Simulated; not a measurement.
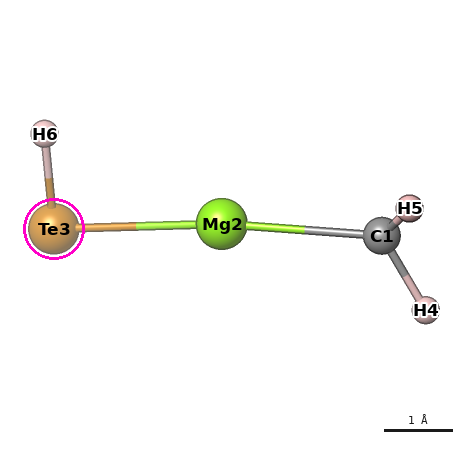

The picture comes from a calculation with the program.

Orthographic view. Atoms fade into the background with distance from the viewer. State: charge +1, singlet. Geometry: atoms displaced at random (about 0.13 Å) from a stationary point of GFN2-xTB.

> Which atoms are bonded to the circled atom?

The circled atom is Te3; it is bonded to Mg2, H6.

> Which atom is nearest the viewer?

H5, 1.1 Å in front of the mean position.

> Which atom is farthest from the viewer?

Te3, 1.1 Å behind the mean position.

> What is the shortest path along bonds from the circled atom to H4?

Te3–Mg2–C1–H4, 3 bonds; through space the two are 5.75 Å apart.

Cost: the CCSD(T)/def2-TZVPP run behind this (6 atoms in its input) took 2.5 min on 4 threads (processor not recorded). The program was a development build.
